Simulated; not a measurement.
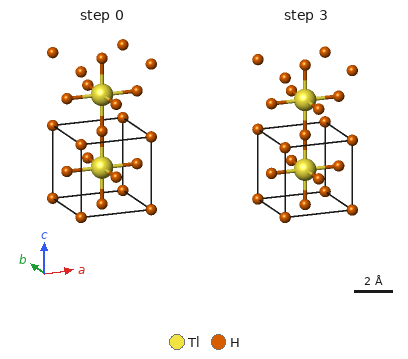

The structure of a crystal of TlH₄ (a generated structure, set up in Pm-3m) (coarse preliminary run) before (left) and after (right) a relaxation, at one scale.

Style: ball-and-stick. Shown: the cell of the calculation, repeated 1 × 1 × 2 with one cell outlined, slightly off an axis.

These are results of DFT PBE, scalar-relativistic, plane waves, PAW, not measurements. Settings: plane-wave cutoff 420 eV; k-point mesh 4 × 4 × 4; occupations gaussian; smearing width 0.1 eV; no spin polarisation; cell and atoms relaxed; force threshold 0.04 eV/Å; at most 70 steps.

### Describe what moved and what it gained.

No atom moves by more than 0.005 Å relative to the cell. The drawn cell changes as follows: a = b = c 4.014 → 3.844 Å (−4.2 %); the volume changes by −12.2 %. Among the contacts that change: H–Tl 2.007 → 1.922 Å. The space group stays Pm-3m (No. 221). After 2 accepted moves (3 points after the start) the energy has fallen by 24.9 meV per atom. All forces vanish by symmetry, so only the cell relaxes. The pressure goes from −4.48 to −0.16 GPa. At 1 point the geometry stayed and the basis and grid were re-selected for the new cell (energy shift of 1.2 meV per atom at most each time).

Limits of the set-up: the k-point mesh may be coarse for a cell with partly filled bands.

The PBE cell relaxation behind this (5 atoms in its input) took 3.5 s on one thread of Intel Xeon at 2.7 GHz, with a peak memory of 0.32 GiB. Command: `dft run input.yaml --threads 1 --pin off --max-ram 2560MiB --backend cpu --events-out ev --progress --plain --runs-dir out`. The host was shared with other jobs. The program was a development build.
